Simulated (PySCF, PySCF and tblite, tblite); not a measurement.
# C₈H₁₁+: a path driven as rotation about a bond, and NMR exchange, part 2 of 2

PySCF and tblite. Atoms count from 0.

## Step 9: Shieldings, end: BP86/pcSseg-1 in acetonitrile

The job: settings as JSON, then the geometry in Å.

```
{"job": {"kind": "nmr", "xc": "BP86", "basis": "pcSseg-1", "solvent": "acetonitrile", "pop": false}, "charge": 1, "multiplicity": 1}
C      3.115047    -0.468046     1.762010
C      2.621229    -0.511393     0.668523
C      2.016471    -0.547472    -0.635103
C      0.896536     0.542197    -0.839837
C     -0.173633     0.353074     0.103901
C     -1.552996     0.189275    -0.136721
C     -2.056937     0.098275    -1.402075
C     -2.447752     0.094746     1.058827
H      3.572063    -0.445531     2.707949
H      1.580420    -1.532532    -0.815296
H      2.782126    -0.353944    -1.389711
H      0.584475     0.557198    -1.882768
H      1.401039     1.487398    -0.602265
H      0.138709     0.307489     1.145255
H     -1.443714     0.133814    -2.287499
H     -3.114172    -0.043115    -1.562499
H     -2.192700    -0.781868     1.652205
H     -2.325612     0.968841     1.695516
H     -3.490575     0.022270     0.767488
```

The log of the run:

```text
coarse grid: 15512 points
cycle   1  E = -310.9704045368  dE =  8.570e-01  |g| = 5.472e-01  |ddm| = 4.117e+00
cycle   2  E = -310.1435668722  dE =  8.268e-01  |g| = 1.383e+00  |ddm| = 1.883e+00
cycle   3  E = -310.9888010419  dE = -8.452e-01  |g| = 4.450e-01  |ddm| = 1.759e+00
cycle   4  E = -311.0447130043  dE = -5.591e-02  |g| = 1.238e-01  |ddm| = 3.908e-01
cycle   5  E = -311.0472529483  dE = -2.540e-03  |g| = 9.145e-02  |ddm| = 1.685e-01
cycle   6  E = -311.0489519251  dE = -1.699e-03  |g| = 5.630e-02  |ddm| = 1.259e-01
cycle   7  E = -311.0498819541  dE = -9.300e-04  |g| = 1.233e-02  |ddm| = 5.451e-02
cycle   8  E = -311.0499205086  dE = -3.855e-05  |g| = 3.818e-03  |ddm| = 1.356e-02
cycle   9  E = -311.0499232267  dE = -2.718e-06  |g| = 2.104e-03  |ddm| = 4.141e-03
final grid: 148760 points
cycle  10  E = -311.1177365928  dE = -6.197e-05  |g| = 7.968e-03  |ddm| = 6.157e-02
cycle  11  E = -311.1176922095  dE =  4.438e-05  |g| = 1.519e-02  |ddm| = 1.876e-02
cycle  12  E = -311.1177477752  dE = -5.557e-05  |g| = 4.566e-03  |ddm| = 1.317e-02
cycle  13  E = -311.1177537097  dE = -5.935e-06  |g| = 4.141e-04  |ddm| = 3.553e-03
cycle  14  E = -311.1177537264  dE = -1.665e-08  |g| = 3.755e-04  |ddm| = 6.586e-04
cycle  15  E = -311.1177537590  dE = -3.258e-08  |g| = 1.069e-04  |ddm| = 3.592e-04
cycle  16  E = -311.1177537621  dE = -3.134e-09  |g| = 2.208e-05  |ddm| = 1.038e-04
cycle  17  E = -311.1177537622  dE = -1.123e-10  |g| = 8.076e-06  |ddm| = 2.151e-05
converged SCF energy = -311.1177537622

GIAO shielding tensors (ppm)
atom      isotropic    diamagn.    paramagn.     s11        s22        s33       span
  0 C       93.151     256.010    -162.859     28.041     35.501    215.911    187.870
  1 C       91.006     262.165    -171.159     -6.678      4.367    275.329    282.007
  2 C      148.090     252.972    -104.882    124.865    148.464    170.943     46.078
  3 C      127.921     254.473    -126.552     89.266    128.067    166.431     77.164
  4 C      -79.271     261.718    -340.989   -234.577   -144.120    140.884    375.462
  5 C       20.643     261.924    -241.281    -74.908    -19.875    156.712    231.620
  6 C      -12.565     253.195    -265.761   -112.880    -79.619    154.804    267.684
  7 C      156.804     246.442     -89.638    137.848    149.006    183.558     45.710
  8 H       28.806      34.254      -5.448     24.335     24.779     37.302     12.967
  9 H       28.361      30.201      -1.839     23.860     28.101     33.124      9.264
 10 H       27.735      24.896       2.839     22.298     27.450     33.456     11.158
 11 H       27.547      33.066      -5.520     23.330     27.159     32.150      8.820
 12 H       27.391      29.720      -2.329     24.077     26.090     32.005      7.928
 13 H       21.013      35.352     -14.339     10.933     20.859     31.246     20.313
 14 H       22.441      31.285      -8.844     17.383     22.813     27.127      9.745
 15 H       22.981      28.307      -5.326     18.446     23.326     27.171      8.725
 16 H       28.829      29.227      -0.398     25.252     27.747     33.487      8.235
 17 H       28.920      28.470       0.449     25.266     27.750     33.743      8.478
 18 H       29.114      27.844       1.270     25.191     27.768     34.383      9.191
```

Wall time 20 s (1 thread of Arm Neoverse V2, shared host); peak memory 0.8 GiB.

This run: HOMO -7.16 eV, LUMO -5.63 eV.

## Step 10: The path in numbers

The job: settings as JSON, then the geometry in Å.

```
{"job": {"smiles": "C#CCC[CH+]C(=C)C", "charge": 1, "mult": 1, "motion": "rotation", "what": "allyl or dienyl ion", "atoms": [5, 4], "drives": [{"terms": [["t", [6, 5, 4, 3], 0.25], ["t", [6, 5, 4, 13], 0.25], ["t", [7, 5, 4, 3], 0.25], ["t", [7, 5, 4, 13], 0.25]], "by": 180, "n": 12}], "study": "path", "level": {"kind": "nmr", "xc": "BP86", "basis": "pcSseg-1", "solvent": "acetonitrile"}, "fields": [90, 500, 700], "first": 5, "seed": 138, "kind": "path"}, "charge": 1, "multiplicity": 1}
C      3.372417     1.104660     0.548031
C      2.744646     0.088294     0.442352
C      1.971297    -1.125068     0.308910
C      0.595724    -0.900130    -0.343302
C     -0.112018     0.283944     0.075155
C     -1.499831     0.490640    -0.046271
C     -2.009489     1.668519     0.418796
C     -2.375986    -0.554491    -0.656501
H      3.948827     1.978037     0.639179
H      1.814480    -1.547383     1.306937
H      2.542763    -1.853006    -0.271527
H     -0.026785    -1.800437    -0.306095
H      0.785500    -0.736081    -1.420170
H      0.488151     1.081634     0.504471
H     -1.382097     2.429176     0.856801
H     -3.066613     1.880072     0.372350
H     -2.362966    -1.463516    -0.056662
H     -3.402671    -0.208356    -0.721172
H     -2.035154    -0.807256    -1.658742
```

The log of the run:

```text
stationary points (kcal/mol above the start)
  n  kind          group   xTB      DFT    lowest mode
  0  minimum      C1       0.00     0.00      40.3
  1  saddle       C1      12.77    20.34    -220.7
  2  minimum      C1       2.09     3.84      16.5

GFN2-xTB energies: T/K, barrier G, reaction G (kcal/mol), k forward, k back (1/s)
 150.00    11.98     2.06    1.1e-05      0.011
 200.00    12.03     1.98      0.296       43.1
 250.00    12.10     1.91        138   6.46e+03
 298.15    12.18     1.86   7.39e+03   1.69e+05
 350.00    12.27     1.81   1.59e+05   2.14e+06
 400.00    12.37     1.77   1.46e+06   1.35e+07
 500.00    12.59     1.72   3.27e+07   1.84e+08

BP86/pcSseg-1 + D3(BJ), IEF-PCM acetonitrile energies: T/K, barrier G, reaction G (kcal/mol), k forward, k back (1/s)
 150.00    19.54     3.81   1.05e-16   3.74e-11
 200.00    19.60     3.73   1.61e-09   1.92e-05
 250.00    19.66     3.66   3.37e-05     0.0537
 298.15    19.74     3.61     0.0211       9.31
 350.00    19.83     3.56       3.01        503
 400.00    19.93     3.52        107   9.01e+03
 500.00    20.16     3.47   1.61e+04    5.3e+05
```

Barriers by level (kcal/mol; entropies in cal/(mol K)). Zero-point and thermal terms come from xTB in every row. ΔG‡ leaves symmetry out; the rate counts one path; effective ΔG‡, where given, is the barrier that would give that rate by Eyring's equation alone:

```csv
level,ΔE‡,with zero-point,ΔH‡,ΔS‡,ΔG‡ (298 K),ΔE of reaction,k at 298 K (1/s),effective ΔG‡
GFN2-xTB,12.77,11.90,11.64,-1.8,12.18,2.09,7.4e+03,12.18
"BP86/pcSseg-1 + D3(BJ), IEF-PCM acetonitrile",20.34,19.46,19.20,-1.8,19.74,3.84,0.021,19.74
```

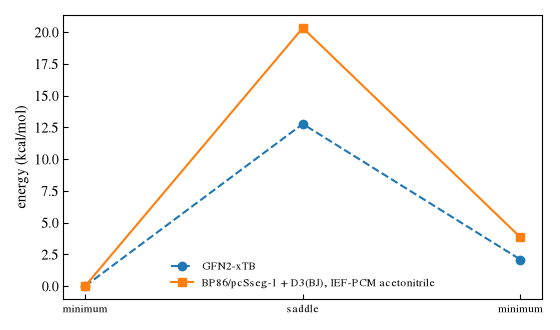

The xTB stationary points, at both levels.

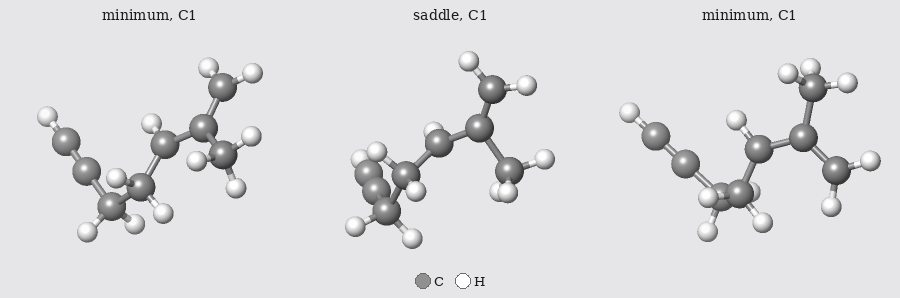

The stationary points in order.

Sites that the driver pairs across this motion, and where their lines would merge (no couplings; faster rotations or exchange between molecules can average them sooner):

```csv
nucleus,sites: shielding (ppm),proton frequency (MHz),spread (Hz),coalescence (K),lines at 298 K
¹³C,C2: 159.0; C2 (end): 148.1,700,1916,not given,–
¹³C,C6: -22.2; C6 (end): -12.6,700,1696,not given,–
¹³C,C4: -73.0; C4 (end): -79.3,700,1102,not given,–
¹³C,C7: 161.5; C7 (end): 156.8,700,825,not given,–
¹³C,C0: 97.1; C0 (end): 93.2,700,690,not given,–
¹³C,C3: 124.8; C3 (end): 127.9,700,549,not given,–
¹H,H14: 23.09; H14 (end): 22.44,700,454,not given,–
¹³C,C5: 18.4; C5 (end): 20.6,700,386,not given,–
```

A dash: the driver gave no coalescence for this row (it judged the minor form too scarce).

Rows that set an atom against itself at the end compare its shielding in the two forms.

## Step 11: Nudged elastic band

The job: settings as JSON, then the geometry in Å.

```
{"job": {"start": "linear", "steps": 30, "xc": "GFN2-xTB", "basis": "xTB", "kind": "neb"}, "charge": 1, "multiplicity": 1}
C      3.372417     1.104660     0.548031
C      2.744646     0.088294     0.442352
C      1.971297    -1.125068     0.308910
C      0.595724    -0.900130    -0.343302
C     -0.112018     0.283944     0.075155
C     -1.499831     0.490640    -0.046271
C     -2.009489     1.668519     0.418796
C     -2.375986    -0.554491    -0.656501
H      3.948827     1.978037     0.639179
H      1.814480    -1.547383     1.306937
H      2.542763    -1.853006    -0.271527
H     -0.026785    -1.800437    -0.306095
H      0.785500    -0.736081    -1.420170
H      0.488151     1.081634     0.504471
H     -1.382097     2.429176     0.856801
H     -3.066613     1.880072     0.372350
H     -2.362966    -1.463516    -0.056662
H     -3.402671    -0.208356    -0.721172
H     -2.035154    -0.807256    -1.658742
```

The log of the run:

```text
image   E - E0 / eV
  0       0.0000
  1       2.7349
  2       9.2645
  3      11.5417
  4      10.5966
  5       2.9132
  6       0.0905
```

This input is unsound on purpose: straight-line start of the band.

The run did not converge, so its numbers are no properties of the molecule.

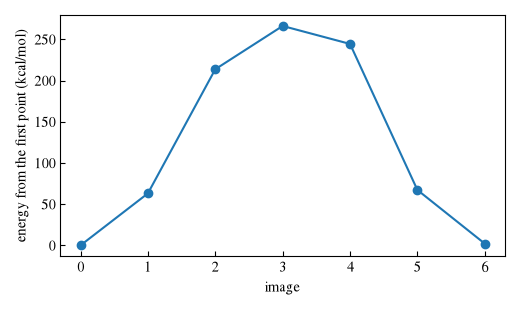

Energy along the band.

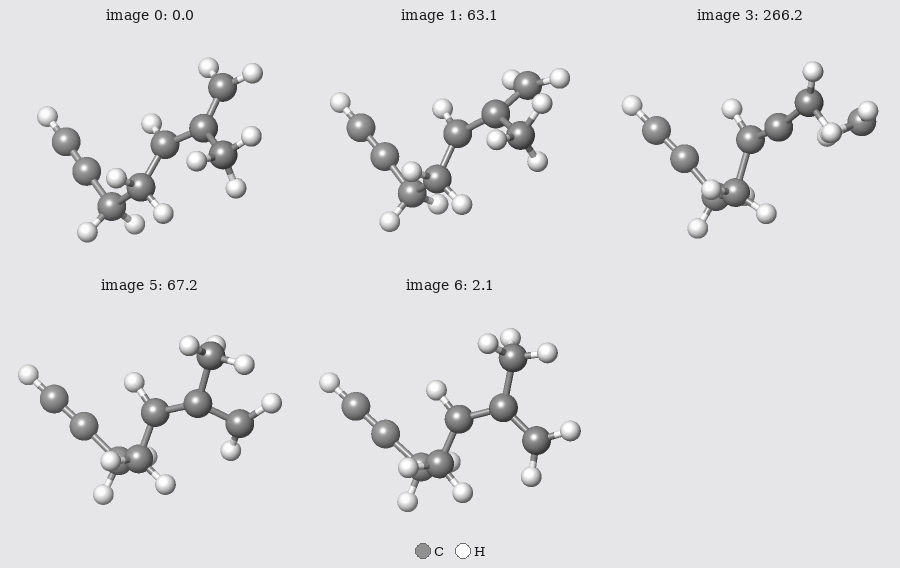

Images along the band, with energies in kcal/mol.

## Step 12: Summary of results

This closing draws on all 2 parts.

| quantity | value |
| --- | --- |
| barrier (BP86/pcSseg-1 + D3(BJ), IEF-PCM acetonitrile) | ΔE‡ 20.3, ΔG‡(298 K) 19.7 kcal/mol |
| barrier (GFN2-xTB) | ΔE‡ 12.8 kcal/mol |
| rate at 298 K | 0.021 s⁻¹ |
| end of the path | 3.8 kcal/mol from the start |
| stages that failed or stayed incomplete | 2 |

The barrier is 20.3 kcal/mol at the DFT level (xTB: 12.8); with thermal terms and the count of paths the DFT value gives a rate of 0.021 s⁻¹ at 298 K. An error of 1.4 kcal/mol changes that rate tenfold. It was not proven that each saddle links the two ends.
